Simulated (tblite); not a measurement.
# CH7N3Si (SMILES NC1(N)N[SiH2]1) at GFN2-xTB

What is the energy difference between two shapes of CH7N3Si at GFN2-xTB? 

The calculation is run with tblite 0.8.0.

5 further runs of the same task are left out: 1 that didn't finish, 4 set aside as unsound or not needed.

### 1 The structure to begin with

CH7N3Si: 12 atoms, total charge 0, spin state singlet. SMILES: `NC1(N)N[SiH2]1`. The shape is that of a PBE0-D4/def2-TZVP optimisation. This is one conformer, not always the lowest.

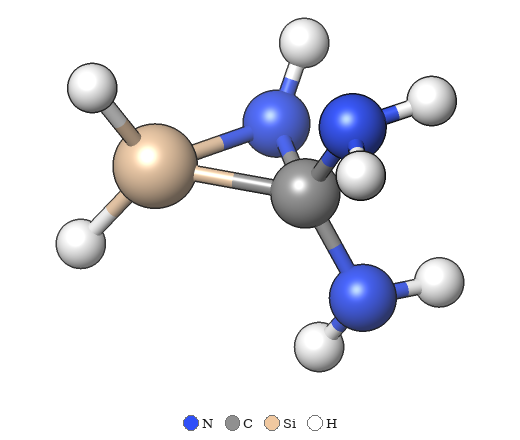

The structure, seen from a chosen angle (nitrogen blue, carbon grey, silicon light orange, hydrogen white).

### 2 Energy and one-electron properties at GFN2-xTB

molecule.xyz reads:

```xyz
12

N     -0.698000     1.342500    -0.217500
C      0.086900     0.193800     0.132500
N      1.188300     0.476900     1.004500
N      0.362400    -0.683200    -1.043700
Si    -0.791200    -1.425500     0.017800
H     -0.139900     1.989200    -0.771300
H     -0.967600     1.834500     0.625700
H      1.613600    -0.376400     1.344400
H      1.910000     0.982800     0.494400
H      0.087600    -0.290500    -1.935700
H     -2.237500    -1.426600    -0.294800
H     -0.338000    -2.672700     0.677600
```

script.py reads:

```python
import json
import numpy as np
from tblite.interface import Calculator
from tblite.interface import symbols_to_numbers

symbols = list(map(str, np.loadtxt("molecule.xyz", skiprows=2, usecols=0, dtype=str, ndmin=1)))
numbers = np.array(symbols_to_numbers(symbols))
positions = np.loadtxt("molecule.xyz", skiprows=2, usecols=(1, 2, 3), ndmin=2) / 0.52917721

calc = Calculator("GFN2-xTB", numbers, positions, charge=0, uhf=0)
calc.set("verbosity", 0)
calc.add("bond-orders")
calc.add("molecular-multipoles")
wfn = calc.singlepoint()

thr = 0.1
print(f"Energy: {wfn.get('energy'):.8f} Eh")
eps = np.atleast_2d(wfn.get("orbital-energies")) * 27.211386
occ = np.atleast_2d(wfn.get("orbital-occupations"))
filled = occ.sum(axis=0) if eps.shape[0] == 1 else occ[0]
homo = np.nonzero(filled > 0.5)[0].max()
print("  MO   occupation   energy/eV")
for i in range(max(0, homo - 4), min(eps.shape[1], homo + 5)):
    print(f"{i + 1:4d} {filled[i]:10.4f} {eps[0, i]:12.4f}")
mu = wfn.get("dipole") * 2.541746
print(f"Dipole moment: {np.linalg.norm(mu):.4f} D, components " + " ".join(f"{c:.4f}" for c in mu))
q = wfn.get("charges")
print("atom     charge    atomic energy/Eh")
for i, (s, e) in enumerate(zip(symbols, wfn.get("energies"))):
    print(f"{s:<2}{i + 1:<3} {q[i]:9.4f} {e:14.6f}")
bo = wfn.get("bond-orders")
bo = bo[..., 0] if bo.ndim == 3 else bo
print("Wiberg-Mayer bond orders above {}:".format(thr))
for i in range(len(symbols)):
    for k in range(i):
        if bo[i, k] > thr:
            print(f"  {symbols[k]}{k + 1}-{symbols[i]}{i + 1}  {bo[i, k]:.3f}")
print("traceless quadrupole (xx xy yy xz yz zz, e bohr^2):", np.round(wfn.get("quadrupole"), 4))
out = {k: np.asarray(wfn.get(k)).tolist() for k in ("energy", "gradient", "charges", "dipole", "orbital-energies", "orbital-occupations", "bond-orders", "energies", "quadrupole")}
out.update(symbols=symbols, positions=(positions * 0.529177210903).tolist())
json.dump(out, open("results.json", "w"))
```

On the command line:

```
$ python script.py
```

Standard output:

```text
Energy: -16.15289352 Eh
  MO   occupation   energy/eV
  11     2.0000     -11.7082
  12     2.0000     -10.9330
  13     2.0000     -10.4326
  14     2.0000     -10.2497
  15     2.0000      -9.3043
  16     0.0000      -5.3691
  17     0.0000      -4.2482
  18     0.0000      -3.5585
  19     0.0000      -2.8400
Dipole moment: 0.5171 D, components 0.3239 0.3682 -0.1642
atom     charge    atomic energy/Eh
N 1     -0.3642      -3.003253
C 2      0.1173      -2.141415
N 3     -0.3664      -3.003787
N 4     -0.3891      -2.962516
Si5      0.4451      -1.693992
H 6      0.1431      -0.466599
H 7      0.1484      -0.467055
H 8      0.1433      -0.469777
H 9      0.1439      -0.466208
H 10     0.1407      -0.473836
H 11    -0.0781      -0.501313
H 12    -0.0838      -0.503141
Wiberg-Mayer bond orders above 0.1:
  N1-C2  1.036
  C2-N3  1.031
  C2-N4  0.948
  C2-Si5  0.819
  N4-Si5  1.090
  N1-H6  0.953
  N1-H7  0.960
  N3-H8  0.965
  N3-H9  0.952
  N4-H10  0.956
  Si5-H11  0.867
  Si5-H12  0.864
traceless quadrupole (xx xy yy xz yz zz, e bohr^2): [-0.7075  4.6296  2.1765 -0.6289 -5.4826 -1.469 ]
```

It took 0.12 s on 1 thread of Arm Neoverse V2, shared host.

Atomic charges (e):

```csv
atom,Mulliken
N1,-0.364
C2,+0.117
N3,-0.366
N4,-0.389
Si5,+0.445
H6,+0.143
H7,+0.148
H8,+0.143
H9,+0.144
H10,+0.141
H11,-0.078
H12,-0.084
```

### 3 The distorted shape: the energy at GFN2-xTB

script.py reads:

```python
import json
import numpy as np
from ase.io.zmatrix import parse_zmatrix
from tblite.ase import TBLite
from ase.units import kJ, mol as mol_
from ase.units import Debye

atoms = parse_zmatrix("""
N
C 1 1.303435
N 2 1.422597 1 116.65205
N 2 1.56569 1 116.24702 3 -132.23839
Si 4 1.817191 2 67.10172 1 -112.1234
H 1 1.180858 2 116.6891 3 72.91703
H 1 0.967782 6 112.22833 2 136.23723
H 3 1.03083 2 121.83717 1 169.55516
H 3 1.055141 8 107.55106 2 -123.02545
H 4 1.008445 2 112.3288 1 -0.3035
H 5 1.441577 4 115.53062 10 0.37807
H 5 1.417913 11 113.59231 4 -133.56469
""")
start = atoms.get_positions()

atoms.calc = TBLite(method="GFN2-xTB", verbosity=0)
print(f"Potential energy: {atoms.get_potential_energy() / (kJ / mol_):.6f} kJ/mol")
print(f"Dipole: {np.linalg.norm(atoms.get_dipole_moment()) / Debye:.4f} D")
for a, q in zip(atoms, atoms.get_charges()):
    print(f"{a.symbol}{a.index + 1} {q:+.4f}")
json.dump(dict(energy=atoms.get_potential_energy(), forces=atoms.get_forces().tolist(), dipole=atoms.get_dipole_moment().tolist(), charges=atoms.get_charges().tolist(),
               symbols=atoms.get_chemical_symbols(), start=start.tolist(), final=atoms.positions.tolist()), open("results.json", "w"))
```

On the command line:

```
$ python script.py
```

Standard output:

```text
Potential energy: -42319.404461 kJ/mol
Dipole: 1.0184 D
N1 -0.3090
C2 +0.1376
N3 -0.3653
N4 -0.4268
Si5 +0.4343
H6 +0.1135
H7 +0.1625
H8 +0.1363
H9 +0.1361
H10 +0.1294
H11 -0.0808
H12 -0.0678
```

Run time: 0.48 s. Hardware: 1 thread of Arm Neoverse V2, shared host.

### 4 Outcome

At GFN2-xTB:

| quantity | value |
| --- | --- |
| first shape: total energy | -16.15289 Eh |
| first shape: dipole moment | 0.52 D |
| first shape: HOMO energy | -9.30 eV |
| first shape: LUMO energy | -5.37 eV |
| first shape: HOMO–LUMO gap | 3.94 eV |
| first shape: largest force on an atom | 1.465 eV/Å |
| distorted shape: total energy | -16.11861 Eh |
| distorted shape: dipole moment | 1.02 D |
| distorted shape: largest force on an atom | 6.524 eV/Å |
| energy change with the atoms displaced | 0.933 eV |

With the atoms displaced the energy rises by 0.93 eV (21.5 kcal/mol). The first shape isn't relaxed at this level, so the change isn't measured from a minimum. The largest force (first shape) is 1.46 eV/Å: the shape isn't a stationary point for this species at this level. Mulliken charges (first shape) run from -0.39 on N4 to +0.45 on Si5.
